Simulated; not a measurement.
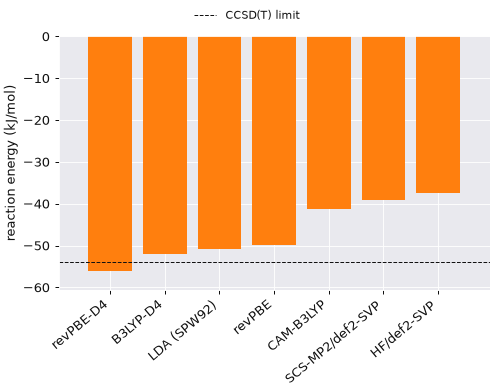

Electronic reaction energy of GeNH₅ ([NH2][GeH3]) + SiH₃SCl (S[SiH2]Cl) → GeSiH₅SCl (Cl[SiH2][S][GeH3]) + NH₃ (N) (SMILES in brackets) at several levels (functionals in def2-TZVPP unless a basis is named), isolated molecules at PBE0-D4 triple-zeta geometries, minima by their frequencies, no zero-point or thermal terms. The line is frozen-core CCSD(T) at the basis limit (MP2 extrapolated from triple and quadruple zeta, plus CCSD(T) less MP2 in a smaller set). No dispersion term is added to revPBE and CAM-B3LYP. The distance of SCS-MP2/def2-SVP and HF/def2-SVP to the limit includes basis error. The limit lies 4.3 kJ/mol from CCSD(T)/def2-TZVPP, so the line itself is uncertain by a part of that.

### What range do the values span, the line included?

From −56.0 kJ/mol (revPBE-D4) to −37.3 kJ/mol (HF/def2-SVP).

### Give the values.

```
           level  kJ/mol  less CCSD(T) limit
       revPBE-D4   −56.0                −2.0
        B3LYP-D4   −52.0                 2.0
     LDA (SPW92)   −50.7                 3.3
          revPBE   −49.9                 4.1
       CAM-B3LYP   −41.3                12.7
SCS-MP2/def2-SVP   −39.2                14.8
     HF/def2-SVP   −37.3                16.7
   CCSD(T) limit   −54.0                 0.0
```

Caveats: no scalar relativity up to krypton; outer-core shells are correlated without core-valence functions, which makes the correlated values less sure; one conformer of each flexible molecule.
